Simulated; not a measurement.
# 1T-PbI₂ monolayer: how its atoms lie

1T-PbI₂ monolayer; a = 4.551 Å in the plane. The picture shows the structure after relaxing cell and atoms with PBE with D3(BJ) dispersion.

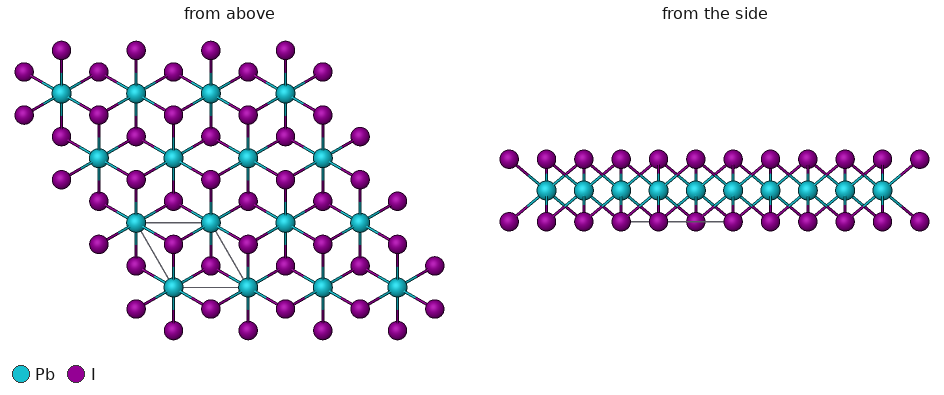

From bottom to top the planes hold I, Pb, I, and the layer measures 3.81 Å from the lowest to the highest nuclei. Each Pb has six I neighbours, 3.25 Å away, at the corners of an octahedron. Seen from above, the upper and lower neighbours of Pb show at different places, turned by about 60°, which tells the octahedron from a prism.

Measured cost: 92 s on 2 threads of Arm Neoverse V2, shared host (cell relaxation, PBE-D3(BJ), PbI2, 3 atoms, k-mesh 12×12×1, cutoff 420 eV).
